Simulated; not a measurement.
C$_{2}$H$_{3}$AlO (SMILES C=C[O][Al])

```xyz
7

C    -0.1203    1.6079   -0.8149
C     1.2183    1.5481   -0.8357
Al   -1.9016    0.1100    1.1622
O    -0.9010    0.9505    0.0527
H    -0.6738    2.2250   -1.5384
H     1.7724    0.9362   -0.1187
H     1.7731    2.1199   -1.5816
```

Geometry: r2SCAN-D4/def2-SVP.

Level of theory: isolated molecule in a Gaussian basis; Kohn-Sham density functional theory, functional PBE0.

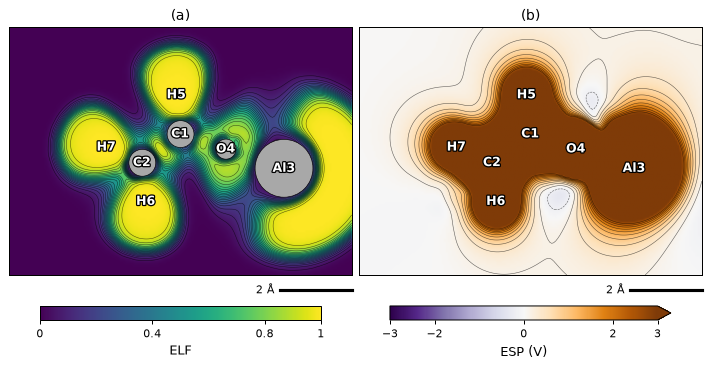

Figure 1. (a) ELF; (b) molecular electrostatic potential on the molecular plane. Grey discs cover the atomic cores in the ELF map.

Q: Read the bonding off the picture.

A: The section cuts through C, Al, O and H sites.
C–O (1.34 Å): the ELF peaks at about 0.90 between the atoms; a polar covalent bond.
C–C (1.34 Å): the ELF peaks at about 0.95 between the atoms: a multiple bond.
Al–O (1.71 Å): the ELF peaks at about 0.80 in the valence shell of O, 0.6 Å from its nucleus, and is about 0.35 at the midpoint.
C–H (1.09 Å): the ELF climbs to about 1 towards the hydrogen, as it does in any bond to H: a covalent bond by its length.
In this plane, outside the dense part of the molecule, the potential is most negative (−0.3 V) near O4.

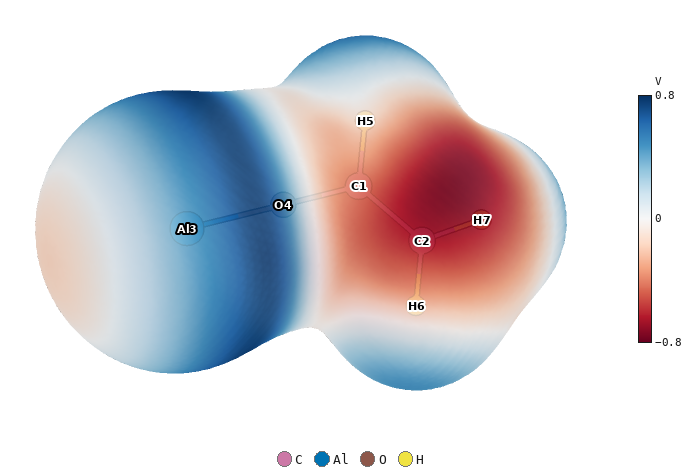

Figure 2. The electrostatic potential painted on the density surface at 0.001 e/bohr³, seen at a tilt; the colour scale runs from red (negative) to blue (positive).

Q: Where is the surface potential most negative and most positive?

A: The most negative region (about −0.8 V, or −18 kcal/mol for a unit charge) lies over the π face of C1 and C2, the most positive (about +0.8 V, or +18 kcal/mol for a unit charge) over Al3.

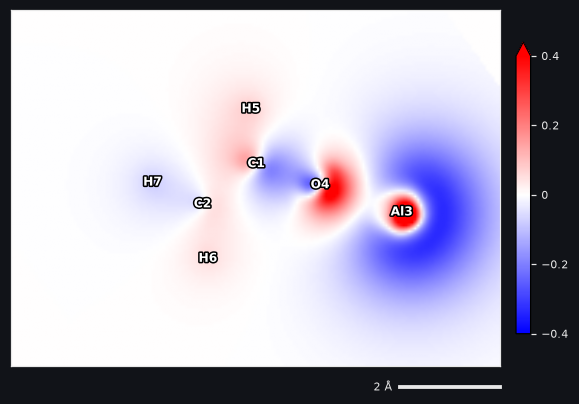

Figure 3. The HOMO−1 on the molecular plane (values in Å⁻³ᐟ²; the overall sign is arbitrary).

Q: What is the character of this orbital?

A: By Hirshfeld shares it lies mainly on Al3 (about 95 %); it is symmetric in the molecular plane (an in-plane orbital: σ, lone-pair or in-plane π type). Its energy is −6.95 eV.

Run time: the run behind this (7 atoms in its input) took 5.1 s of wall time on one thread of Intel Xeon Platinum 8488C (Sapphire Rapids). The command was `dft run input.yaml --threads 1 --pin off --max-ram 2610MiB --events-out events.jsonl --progress --plain --runs-dir runs`. The host was shared, so the time is rough. The program was a development build.
